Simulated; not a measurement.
GaN: single-point calculation

System: GaN (2 atoms in the cell).
Method: DFT, PBE, PAW with the program's default frozen-core files, scalar-relativistic, no spin polarisation.

Its volume is 0.70 times that of the source entry. It belongs to a series of runs on one base structure; here: volume scaled by 0.7, to set the pressure.

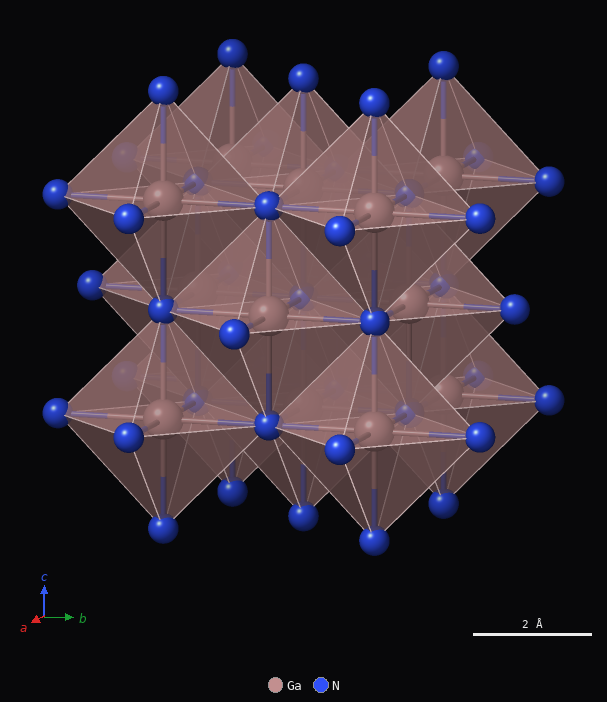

Figure 1. The input geometry (polyhedral view of the cell 4 times as large as that of the calculation, set on its symmetry axes, seen slightly off an axis; polyhedra are completed across the faces of the cell).

**Summary**

| quantity | value |
| --- | --- |
| outcome | converged |
| space group (tolerance 0.01 Å) | Fm-3m (225) |
| electrons treated | 18 |
| free energy | −4164.7677 eV |
| Fermi energy | 21.692 eV |
| pressure | 166.65 GPa |
| largest force (length of the vector) | under 0.001 eV/Å |
| hardware | 1 thread of Intel Xeon @ 2.50GHz (Skylake/Cascade Lake), 12 GiB of memory available, shared host |
| wall time | 4.5 s |
| peak memory | 0.37 GiB |

The cell is under a pressure of 167 GPa at this level, so it is not at its equilibrium volume.

**Input file**
```yaml
crystal:
  lattice:
    - [0.0, 1.8950593909, 1.8950593909]
    - [1.8950593909, 0.0, 1.8950593909]
    - [1.8950593909, 1.8950593909, 0.0]
  atoms:
    - { symbol: Ga, position: [0.0, 0.0, 0.0] }
    - { symbol: "N", position: [0.5, 0.5, 0.5] }
kpoints:
  mp_grid: { grid: [17, 17, 17] }
scf:
  occupations: { method: fermi_dirac, width: 0.1 }
hamiltonian:
  xc: pbe
  pseudopotentials: { kind: paw }
output:
  forces: true
  stress: true
  eigenvalues: true
  write_density: true
  write_potential: true
  elf: true
  volumetric_format: npy
```

Launch command:
```bash
dft run input.yaml --threads 1 --pin off --max-ram 3584MiB --backend cpu --events-out ev --progress --plain --runs-dir out
```

**Output**
```
Engine: dft, x86_64-unknown-linux-gnu
Pseudopotentials: kind: paw
Pseudopotential: Ga, paw, valence charge 13, recommended cutoff 420 eV (normal), Ga.paw
Pseudopotential: N, paw, valence charge 5, recommended cutoff 420 eV (normal), N.paw
Functional definition: PBE
  parameter kappa = 0.804
  parameter beta = 0.06672455060314922
  exchange = pbe_x(kappa = kappa, mu = beta*pi^2/3)
  correlation = pbe_c(beta = beta)
Crystal: 2 atoms, lattice volume = 13.611 Å³
Basis set: ecut = 420 eV, 283 PW (Γ), exchange–correlation on 36×36×36 points (8 copies of the dense FFT grid, shifted against one another)
Bands: 13, of which v1, the nominal top of the filled ones, is band 9 counted from 1 (8 counted from 0)
Symmetry: 48 space group operations
Space group: Fm-3m (ITA 225), of the structure as read, at distance tolerance 2.4e-5 Å
k-points: 165 of 4913
Non-local potential: Ga, projectors of the file, l = 0: 2, l = 1: 2, l = 2: 3, l = 3: 1
Non-local potential: N, projectors of the file, l = 0: 2, l = 1: 2, l = 2: 1
PAW form: soft (Blöchl's): semilocal exchange-correlation on the pseudo side does not see the compensation charge
PAW one-centre angular grid: Ga, 590 points (default); XC on 64 Gauss nodes
PAW one-centre angular grid: N, 110 points (default); XC on 64 Gauss nodes
Initial density: superposition of atomic densities (neutral atoms: chi_scale 0, normalization atom), corrected by the library's trained network
Initial wavefunctions: pseudopotential atomic-orbital guess
Functional: x = pbe(κ = 0.804, μ = 0.2195149727645171), c = pbe(β = 0.06672455060314922)
SCF iter   1: F=—  HF=-4164.768655 eV  |F-HF|=—  |Δ(HF+E_count)|=         —  Δρ=7.19e-3  dr2=4.38e-3  ethr=1.77e-3  ⟨swp⟩=4.7  Hψ=11116  notcnv=0
preconditioner: auto → none  [insulator: Δε(μ)=3.002 eV  Ē_g=22.743 eV  σ=0.100 eV  W_gap=1.00  n_scr=0 (ndim 8)  ℏωp=42.7 eV  f_vac=0.000  D(μ)=0.00/eV (n_scr^D=0)  ε∞_Penn≈4.5]
SCF iter   2: F=—  HF=-4164.767541 eV  |F-HF|=—  |Δ(HF+E_count)|=   1.11e-3  Δρ=1.60e-3  dr2=1.23e-4  ethr=2.43e-5  ⟨swp⟩=2.2  Hψ=4424  notcnv=0
SCF iter   3: F=—  HF=-4164.767625 eV  |F-HF|=—  |Δ(HF+E_count)|=   8.36e-5  Δρ=6.84e-4  dr2=1.76e-5  ethr=6.85e-7  ⟨swp⟩=2.7  Hψ=3496  notcnv=0
SCF iter   4: F=—  HF=-4164.767660 eV  |F-HF|=—  |Δ(HF+E_count)|=   3.55e-5  Δρ=4.51e-4  dr2=1.04e-5  ethr=9.78e-8  ⟨swp⟩=2.0  Hψ=3526  notcnv=0
SCF iter   5: F=—  HF=-4164.767662 eV  |F-HF|=—  |Δ(HF+E_count)|=   1.76e-6  Δρ=9.78e-5  dr2=4.84e-7  ethr=5.79e-8  ⟨swp⟩=2.2  Hψ=3470  notcnv=0
SCF iter   6: F=-4164.767662 eV  HF=-4164.767662 eV  |F-HF|=3.40e-10  |Δ(HF+E_count)|=   2.50e-7  Δρ=1.07e-5  dr2=6.08e-9  ethr=5.56e-10  ⟨swp⟩=9.4  Hψ=15630  notcnv=0
SCF 1 converged in 6 iterations: F = -4164.767662 eV  dr2 = 6.08e-9
  greatest PAW one-centre occupation: 0.998 electrons in one spin orbital (limit 2), on the Ga atom at site 0 (counted from 0), in its partial waves of l = 2
SCF converged after 6 iterations
Free energy (F): -4164.767662 eV
Harris-Foulkes:  -4164.767662 eV  (|F-HF|=3.40e-10)
Internal energy: -4164.767662 eV  (E = F + TS)
E sigma→0 (E₀):  -4164.767662 eV
Entropy (-TS):   -0.000000 eV (-0.000 meV/atom)
Fermi energy:    21.691786 eV
--- Per-component energies (eV) ---
  E_band       = 156.790662
  E_kinetic    = 266.952883
  E_local      = -1383.387295  (includes V_loc(G=0)·N_el)
  E_nonlocal   = 480.869125
  E_hartree    = 688.896094
  E_xc         = -134.780653
  E_vxc        = -142.325149  (∫ρ·V_xc dr)
  E_paw        = -2124.555223  (= ΣΔE_a)
  E_vpaw       = -443.114308  (= ΣTr[D̂ρ^β])
  E_aug_tail   = -0.000092  (compensation charges beyond the density's cutoff)
  E_ewald      = -1958.762502
  E_smearing   = -0.000000  (= −TS)
  E_closure    = -0.000000  (closes the sum)
  Σ components = -4164.767662   (vs F -4164.767662, Δ=0.00e0)
--- Forces (eV/Å), atoms counted from 1 ---
  atom   1  Ga    -0.00000000     0.00000000     0.00000000
  atom   2  N      0.00000000    -0.00000000     0.00000000
  max |Σ_I F_I| component: 4.73e-30 eV/Å
--- Stress (GPa, compression-positive) ---
      166.648295       0.000000      -0.000000
       -0.000000     166.648295       0.000000
        0.000000       0.000000     166.648295
  P = ⅓ Tr σ = 166.6483 GPa (1666.483 kbar)
--- Band table (eV; the first three rows and the last of 165) ---
  k-point 0: bands = ["-1.1690", "5.6738", "5.6738", "5.6738", "5.8928", "5.8928", "18.9626", "18.9626", "18.9626", "26.6174", "36.5975", "36.5975", "36.5975"]
  k-point 1: bands = ["-1.0771", "5.6625", "5.6827", "5.6827", "5.8764", "5.8764", "18.5888", "18.9908", "18.9908", "26.8799", "34.9452", "36.5815", "36.5815"]
  k-point 2: bands = ["-0.8039", "5.6289", "5.6902", "5.6902", "5.8478", "5.8478", "17.6128", "19.0710", "19.0710", "27.4787", "33.3726", "36.3079", "36.3079"]
  k-point 164: bands = ["2.5860", "5.4912", "5.5328", "5.6247", "6.3198", "9.2853", "12.3453", "12.8514", "14.6955", "28.0836", "31.9632", "32.2940", "33.8012"]
```

**File rho_z.tsv**
```
# z_ang	rho[e/angstrom^3]
# format = dft-planar-average/11
# lattice	0.000000000	1.895059391	1.895059391
# lattice	1.895059391	0.000000000	1.895059391
# lattice	1.895059391	1.895059391	0.000000000
# sites	2
# site	31	0.000000000	0.000000000	0.000000000
# site	7	1.895059391	1.895059391	1.895059391
0.000000	2.901636e0
0.148890	2.550862e0
0.297780	1.801310e0
0.446670	1.167446e0
0.595560	8.583894e-1
0.744450	7.980904e-1
0.893340	8.538078e-1
1.042229	9.323150e-1
1.191119	9.866279e-1
1.340009	1.004479e0
1.488899	9.866279e-1
1.637789	9.323150e-1
1.786679	8.538078e-1
1.935569	7.980904e-1
2.084459	8.583894e-1
2.233349	1.167446e0
2.382239	1.801310e0
2.531129	2.550862e0
```

**File v_z.tsv**
```
# z_ang	v_es[eV]	v_tot[eV]
# format = dft-planar-average/11
# xc	pbe
# density_cutoff_ev	1680
# datasets	Ga=:simpson_from_first_knot:soft	N=:simpson_from_first_knot:soft
# lattice	0.000000000	1.895059391	1.895059391
# lattice	1.895059391	0.000000000	1.895059391
# lattice	1.895059391	1.895059391	0.000000000
# sites	2
# site	31	0.000000000	0.000000000	0.000000000
# site	7	1.895059391	1.895059391	1.895059391
0.000000	8.965583e0	-4.682047e0
0.148890	9.069002e0	-4.578056e0
0.297780	9.405047e0	-4.252769e0
0.446670	9.787440e0	-3.910718e0
0.595560	9.748988e0	-4.014703e0
0.744450	9.263601e0	-4.589450e0
0.893340	8.638160e0	-5.342558e0
1.042229	8.083574e0	-6.031216e0
1.191119	7.654550e0	-6.539922e0
1.340009	7.461615e0	-6.753298e0
1.488899	7.654550e0	-6.539922e0
1.637789	8.083574e0	-6.031216e0
1.786679	8.638160e0	-5.342558e0
1.935569	9.263601e0	-4.589450e0
2.084459	9.748988e0	-4.014703e0
2.233349	9.787440e0	-3.910718e0
2.382239	9.405047e0	-4.252769e0
2.531129	9.069002e0	-4.578056e0
```

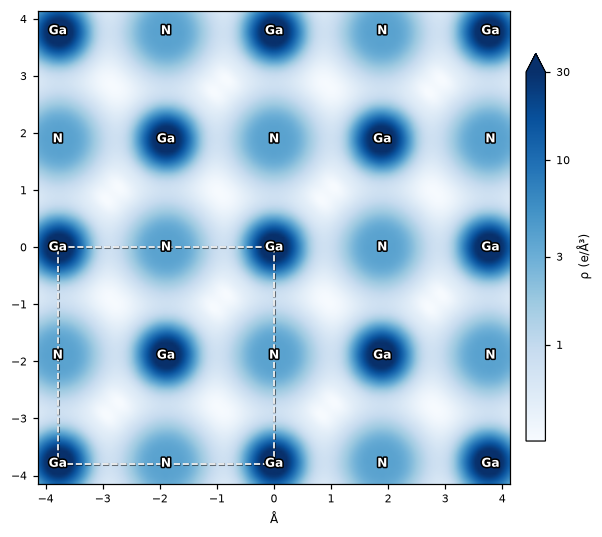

Figure 2. Valence charge density (pseudo) on the (010) plane of the conventional cell. The section cuts through Ga and N sites. Ga–N (1.90 Å): ρ is about 0.8 e/Å³ halfway. Away from the nuclei the density in this plane falls to 0.3 e/Å³ at its lowest. The fields are those of the smooth PAW valence density.

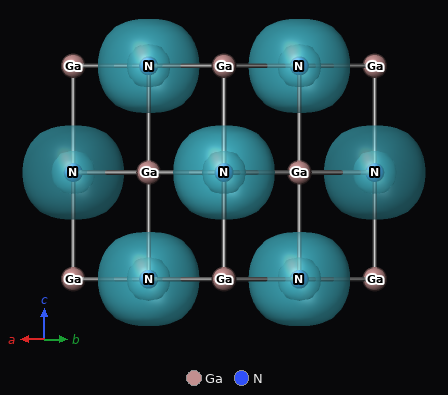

Figure 3. Isosurface of the ELF at 0.6 (cyan), seen along [110]. Only the valence region is drawn (cores and ρ < 0.01 e/Å³ removed). Sticks mark near contacts. The outline is the cell set on symmetry axes. Profiles from the grid: Ga–N (1.90 Å): the ELF is about 0.40 at the midpoint.

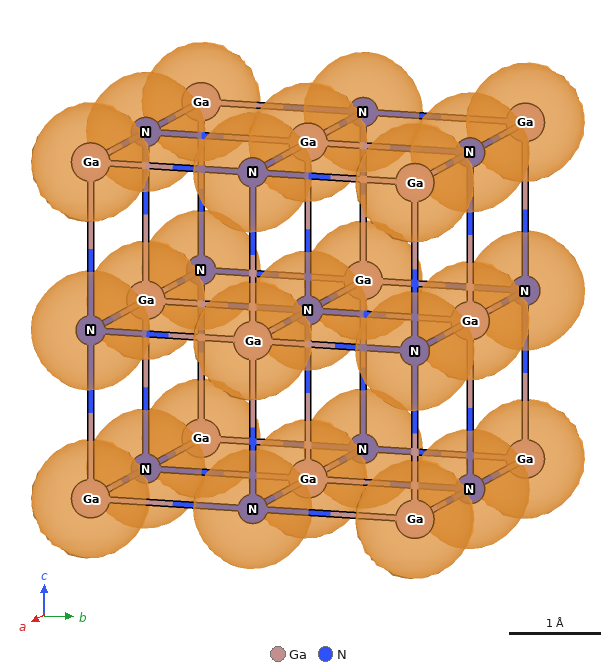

Figure 4. Isosurface of the valence electron density at 1.5 e/Å³ (orange), seen slightly off an axis. Sticks mark near contacts. The outline is the cell set on symmetry axes. At this value the density breaks into separate islands; it holds about 65 % of the electrons treated as valence (semicore included). It is pinched off along the Ga–N (1.90 Å) contacts. On the grid the lowest density along these lines, outside the cores, is 0.78 e/Å³ (Ga–N, 1.90 Å).
